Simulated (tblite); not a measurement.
**C$_{4}$H$_{9}$NO$_{2}$Si: geometry relaxation (part 1 of 2)**

- system: C$_{4}$H$_{9}$NO$_{2}$Si, SMILES C=N[SiH]1OCCCO1
- method: GFN2-xTB geometry optimisation, gas phase (tblite 0.8.0)

It belongs to a series of runs on one base structure; here: H on Si replaced by N=CH2.

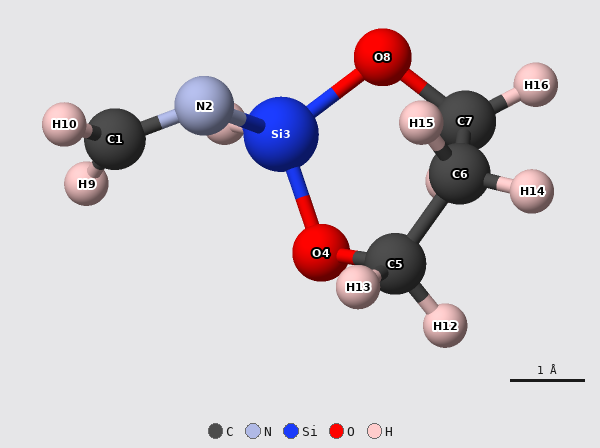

Fig. 1: The starting structure (ball-and-stick view, seen at a tilt; atoms are numbered from 1 in the order of the input). Bond lengths as drawn: C–C 1.51 to 1.53 Å, C–H 1.08 to 1.13 Å, C–N 1.29 Å, C–O 1.38 to 1.41 Å, H–Si 1.46 Å, N–Si 1.77 Å and O–Si 1.70 to 1.73 Å.

## The input
```
{"job": {"kind": "relax", "xc": "GFN2-xTB", "basis": "xTB"}, "charge": 0, "multiplicity": 1}
C      3.058900     0.076800    -0.410200
N      1.898800     0.628500    -0.528600
Si     0.773800     0.468300     0.831200
O      0.096300    -1.091800     0.757600
C     -0.879800    -1.243200    -0.203200
C     -1.627000     0.024000    -0.540400
C     -1.690700     0.863100     0.741000
O     -0.501100     1.628400     0.744400
H      3.356700    -0.475300     0.479400
H      3.790900     0.136700    -1.198800
H      1.503100     0.675800     2.079500
H     -1.637300    -1.986000     0.127500
H     -0.368500    -1.690200    -1.093900
H     -2.604700    -0.169400    -0.978900
H     -1.019700     0.596200    -1.278600
H     -2.601900     1.456100     0.838100
H     -1.555000     0.114200     1.572400
```

The first line tells a small driver script what to run in tblite; the rest is the geometry in Å.

Run on 1 CPU thread, shared host.

Launched with:
```bash
OMP_NUM_THREADS=1 python <driver script> task.json out
```

## The program's output
```
step      E/eV     max force
  0    -707.00327    2.329
  1    -707.21407    2.257
  2    -707.32900    0.881
  3    -707.39980    0.635
  4    -707.46521    0.556
  5    -707.50019    0.583
  6    -707.55747    0.651
  7    -707.59590    0.571
  8    -707.63380    0.510
  9    -707.67016    0.457
 10    -707.70660    0.434
 11    -707.73664    0.438
 12    -707.75998    0.387
 13    -707.78059    0.320
 14    -707.80258    0.364
 15    -707.82059    0.275
 16    -707.83208    0.221
 17    -707.84146    0.258
 18    -707.85030    0.241
 19    -707.85756    0.178
 20    -707.86302    0.145
 21    -707.86780    0.198
 22    -707.87417    0.215
 23    -707.88378    0.287
 24    -707.89595    0.320
 25    -707.90688    0.226
 26    -707.91459    0.235
 27    -707.92049    0.185
 28    -707.92669    0.282
 29    -707.93353    0.230
 30    -707.94207    0.213
 31    -707.94750    0.193
 32    -707.95351    0.161
 33    -707.95747    0.125
 34    -707.96014    0.138
 35    -707.96235    0.149
 36    -707.96532    0.167
 37    -707.96943    0.179
 38    -707.97418    0.180
 39    -707.97812    0.172
 40    -707.98248    0.148
 41    -707.98782    0.185
 42    -707.99456    0.211
 43    -708.00107    0.210
 44    -708.00679    0.583
 45    -708.01302    0.250
 46    -708.01974    0.218
 47    -708.02535    0.190
 48    -708.03011    0.167
 49    -708.03544    0.188
 50    -708.04031    0.147
 51    -708.04468    0.200
 52    -708.04892    0.195
 53    -708.05209    0.151
 54    -708.05515    0.099
 55    -708.05729    0.116
 56    -708.05995    0.145
 57    -708.06229    0.132
 58    -708.06425    0.125
 59    -708.06593    0.101
 60    -708.06720    0.094
 61    -708.06809    0.066
 62    -708.06859    0.055
 63    -708.06897    0.044
 64    -708.06936    0.041
 65    -708.06988    0.054
 66    -708.07035    0.057
 67    -708.07071    0.057
 68    -708.07104    0.053
 69    -708.07152    0.054
 70    -708.07224    0.070
 71    -708.07299    0.064
 72    -708.07349    0.054
 73    -708.07375    0.049
 74    -708.07396    0.056
 75    -708.07425    0.041
 76    -708.07492    0.050
 77    -708.07544    0.077
 78    -708.07606    0.069
 79    -708.07675    0.073
 80    -708.07746    0.070
 81    -708.07811    0.058
 82    -708.07874    0.075
 83    -708.07942    0.066
 84    -708.08012    0.068
 85    -708.08090    0.060
 86    -708.08175    0.091
 87    -708.08246    0.100
 88    -708.08301    0.062
 89    -708.08344    0.045
 90    -708.08384    0.048
 91    -708.08441    0.088
 92    -708.08524    0.071
 93    -708.08639    0.070
 94    -708.08712    0.055
 95    -708.08766    0.055
 96    -708.08840    0.062
 97    -708.08942    0.063
 98    -708.09034    0.055
 99    -708.09089    0.054
100    -708.09118    0.048
101    -708.09149    0.054
102    -708.09190    0.045
103    -708.09259    0.032
104    -708.09273    0.037
105    -708.09282    0.029
106    -708.09288    0.017
107    -708.09292    0.017
108    -708.09294    0.014
109    -708.09295    0.012
110    -708.09296    0.006
```

## Trajectory as extended XYZ (Å, eV, eV/Å), 13 of the 111 frames kept, from step=0 to step=110
```
17
Properties=species:S:1:pos:R:3:forces:R:3 step=0 energy=-707.00327
C     3.0589    0.0768   -0.4102   -2.1350   0.9300  -0.0530
N     1.8988    0.6285   -0.5286    1.7890  -1.0610   0.6880
Si    0.7738    0.4683    0.8312   -0.4660   0.5830  -0.4110
O     0.0963   -1.0918    0.7576    0.9780   1.8590   0.7470
C    -0.8798   -1.2432   -0.2032   -0.5210  -1.4600  -1.1120
C    -1.6270    0.0240   -0.5404    0.0330   0.8250  -0.6960
C    -1.6907    0.8631    0.7410    0.6340  -1.1150   0.0810
O    -0.5011    1.6284    0.7444    1.2660  -1.4650   0.3860
H     3.3567   -0.4753    0.4794    0.1120   0.0660   0.0080
H     3.7909    0.1367   -1.1988   -0.1090   0.0890  -0.2570
H     1.5031    0.6758    2.0795   -0.4340  -0.3420  -0.0290
H    -1.6373   -1.9860    0.1275    0.4820   0.0690   0.2600
H    -0.3685   -1.6902   -1.0939   -0.4920   0.3070   0.2120
H    -2.6047   -0.1694   -0.9789    0.0040  -0.1600   0.0790
H    -1.0197    0.5962   -1.2786   -0.4990  -0.1650   0.3720
H    -2.6019    1.4561    0.8381    0.4090   0.1700   0.0360
H    -1.5550    0.1142    1.5724   -1.0520   0.8720  -0.3110
17
Properties=species:S:1:pos:R:3:forces:R:3 step=9 energy=-707.67016
C     3.0706    0.0987   -0.4162   -0.0830   0.1710  -0.0500
N     1.9542    0.6650   -0.4820   -0.0480  -0.0890   0.4460
Si    0.8246    0.4842    0.8471    0.0990  -0.0940   0.1980
O     0.1632   -1.0089    0.6986    0.1610   0.0610  -0.2290
C    -0.8668   -1.2633   -0.2386    0.2050   0.1320   0.2960
C    -1.6592    0.0099   -0.5660    0.0540  -0.1590   0.1650
C    -1.6751    0.8350    0.7229   -0.0710   0.3210  -0.2860
O    -0.4399    1.5155    0.8174    0.0310  -0.3180   0.1250
H     3.4336   -0.4315    0.4758    0.0970   0.1480  -0.2740
H     3.7184    0.1419   -1.2856    0.0730  -0.0910   0.0380
H     1.4061    0.5161    2.1902   -0.0980  -0.1760  -0.1870
H    -1.4847   -2.0109    0.2623   -0.2760  -0.0570  -0.1490
H    -0.4144   -1.7029   -1.1327   -0.0700  -0.0040  -0.0540
H    -2.6529   -0.2244   -0.9570    0.1040  -0.0340   0.2190
H    -1.1189    0.6007   -1.3113   -0.0670  -0.0850   0.0380
H    -2.4237    1.6254    0.7315   -0.2330  -0.0430  -0.1160
H    -1.8420    0.1616    1.5821    0.1240   0.3170  -0.1790
17
Properties=species:S:1:pos:R:3:forces:R:3 step=18 energy=-707.85030
C     3.1123    0.1707   -0.4256   -0.0730   0.1040  -0.0160
N     1.9920    0.7209   -0.3327    0.0300  -0.1800   0.1570
Si    0.8498    0.4198    0.9485    0.0460  -0.0780   0.0350
O     0.2814   -1.0670    0.5745   -0.1320   0.0410  -0.0070
C    -0.8484   -1.2778   -0.2296    0.0760  -0.0120   0.0830
C    -1.6570   -0.0149   -0.5341    0.0570  -0.1560   0.0230
C    -1.6789    0.9130    0.6731   -0.0090   0.0450  -0.1270
O    -0.4055    1.4614    0.9105    0.0420  -0.0680  -0.0490
H     3.6251   -0.3423    0.3943   -0.0140   0.0680  -0.0430
H     3.6353    0.1757   -1.3784    0.0130   0.1380   0.0130
H     1.3316    0.2695    2.3186   -0.0470  -0.0030  -0.1150
H    -1.4718   -2.0050    0.3027   -0.0490  -0.0180   0.0130
H    -0.5088   -1.7266   -1.1693   -0.0290  -0.0970  -0.0280
H    -2.6664   -0.3273   -0.8048   -0.0030   0.1580  -0.0460
H    -1.1957    0.5267   -1.3642   -0.0500  -0.0320   0.0720
H    -2.3657    1.7427    0.5003    0.0210   0.1770  -0.0630
H    -2.0362    0.3727    1.5548    0.1210  -0.0880   0.0990
17
Properties=species:S:1:pos:R:3:forces:R:3 step=28 energy=-707.92669
C     3.1580    0.2773   -0.4249   -0.0090   0.0710  -0.0360
N     1.9846    0.6499   -0.2382    0.0250  -0.0570  -0.0270
Si    0.8407    0.2845    1.0005    0.0990  -0.0610  -0.0450
O     0.2212   -1.1661    0.5801   -0.0970   0.0510   0.0110
C    -0.9316   -1.3439   -0.2021    0.0960  -0.0150   0.0700
C    -1.6763   -0.0395   -0.5270    0.1570  -0.1930  -0.0350
C    -1.6203    0.9567    0.6271    0.0020  -0.0760  -0.1400
O    -0.3176    1.4187    0.8559   -0.0080  -0.0660   0.0550
H     3.7924   -0.2145    0.3161    0.0020   0.0270   0.0490
H     3.6024    0.4507   -1.3994    0.1350   0.0340  -0.0510
H     1.2564    0.1116    2.3865   -0.0500  -0.0280  -0.0650
H    -1.5620   -2.0530    0.3520   -0.1270   0.1730  -0.0030
H    -0.6147   -1.8414   -1.1302   -0.1070   0.0670   0.0070
H    -2.7146   -0.2622   -0.7861    0.1200   0.0070   0.0410
H    -1.1893    0.4468   -1.3760   -0.0130  -0.0740   0.0050
H    -2.2174    1.8261    0.3650   -0.1560   0.2320   0.0330
H    -2.0188    0.5105    1.5392   -0.0680  -0.0910   0.1320
17
Properties=species:S:1:pos:R:3:forces:R:3 step=37 energy=-707.96943
C     3.2084    0.3448   -0.4372   -0.1520   0.0860   0.0180
N     1.9937    0.5779   -0.2773    0.0980  -0.0510   0.0680
Si    0.8543    0.2126    0.9724   -0.0280  -0.1020  -0.0080
O     0.1629   -1.2243    0.6216   -0.0740   0.0260  -0.1610
C    -0.9903   -1.3639   -0.1632   -0.0270  -0.0100   0.0120
C    -1.6693   -0.0416   -0.5361    0.0700  -0.1070  -0.0190
C    -1.6021    0.9620    0.6106    0.0570  -0.0340  -0.0900
O    -0.2833    1.3732    0.8507    0.0130  -0.0040   0.0180
H     3.8695   -0.1092    0.3066   -0.0230   0.0590   0.0310
H     3.6672    0.6178   -1.3848    0.0470  -0.0500  -0.0070
H     1.2221    0.0279    2.3694    0.1060   0.0060  -0.0530
H    -1.6886   -1.9924    0.4055    0.0390   0.0190   0.0360
H    -0.7143   -1.9012   -1.0829   -0.0410  -0.0040   0.0990
H    -2.7082   -0.2483   -0.8045    0.0930   0.0910  -0.0170
H    -1.1448    0.3938   -1.3896   -0.0570   0.0350   0.0380
H    -2.1618    1.8648    0.3578   -0.0970   0.0370   0.0050
H    -2.0224    0.5179    1.5196   -0.0250   0.0030   0.0290
17
Properties=species:S:1:pos:R:3:forces:R:3 step=46 energy=-708.01974
C     3.2579    0.4481   -0.4103   -0.2150  -0.0340  -0.0070
N     2.0167    0.5000   -0.3042    0.0720   0.0670  -0.0240
Si    0.8740    0.1110    0.9333   -0.0960  -0.0680  -0.0520
O     0.1584   -1.2947    0.5184   -0.0120  -0.0010  -0.1240
C    -1.0821   -1.3907   -0.1291   -0.0080   0.0660  -0.0310
C    -1.6646   -0.0402   -0.5619    0.0210  -0.0940   0.0160
C    -1.5906    0.9560    0.5904    0.0800  -0.0250  -0.0790
O    -0.2602    1.2865    0.8941    0.0200   0.0230   0.0510
H     3.9455    0.1310    0.3791   -0.0280   0.0610   0.0380
H     3.7130    0.7237   -1.3600    0.0280  -0.0210   0.0280
H     1.3369   -0.1174    2.2946   -0.0400   0.0220   0.0040
H    -1.7778   -1.8813    0.5705    0.0640   0.0610  -0.0710
H    -0.9421   -2.0495   -0.9996   -0.0790   0.0920   0.0740
H    -2.7027   -0.1734   -0.8705    0.0280  -0.0470   0.0130
H    -1.0983    0.3766   -1.4019    0.0290  -0.1420   0.1450
H    -2.1026    1.8836    0.3184    0.0560   0.0820  -0.0080
H    -2.0884    0.5430    1.4771    0.0800  -0.0410   0.0250
17
Properties=species:S:1:pos:R:3:forces:R:3 step=55 energy=-708.05729
C     3.2558    0.5295   -0.3891   -0.0580  -0.0160   0.0230
N     2.0137    0.4782   -0.3237    0.0710  -0.0460  -0.0790
Si    0.8825    0.0214    0.8965   -0.0720  -0.0020  -0.0430
O     0.1786   -1.3493    0.3610    0.0040  -0.0900  -0.0130
C    -1.1416   -1.4079   -0.1053    0.0080  -0.0290  -0.0200
C    -1.6610   -0.0502   -0.5613    0.0210  -0.0330  -0.0180
C    -1.5576    0.9619    0.5734    0.0410  -0.0270  -0.0340
O    -0.2276    1.2141    0.9326    0.0240   0.0250   0.0330
H     3.9389    0.3348    0.4428   -0.0350  -0.0080   0.0420
H     3.7278    0.7829   -1.3350    0.0060   0.0450  -0.0160
H     1.3419   -0.2320    2.2542   -0.0340  -0.0330   0.0200
H    -1.7856   -1.8067    0.6944    0.0990   0.0510  -0.0180
H    -1.1601   -2.1173   -0.9455    0.0240   0.0400   0.0920
H    -2.6949   -0.1491   -0.8956    0.0400   0.0480   0.0150
H    -1.0311    0.2926   -1.3853   -0.0720   0.0340   0.0060
H    -1.9826    1.9256    0.2768   -0.0680  -0.0030  -0.0150
H    -2.1042    0.5837    1.4475    0.0010   0.0430   0.0240
```

Timing: a run of the GFN2-xTB geometry optimisation behind this (17 atoms in its input) needed 0.77 s (wall time) on one thread of Arm Neoverse V1, with a peak memory of 0.24 GiB. The machine was shared with other jobs, which can slow a run.
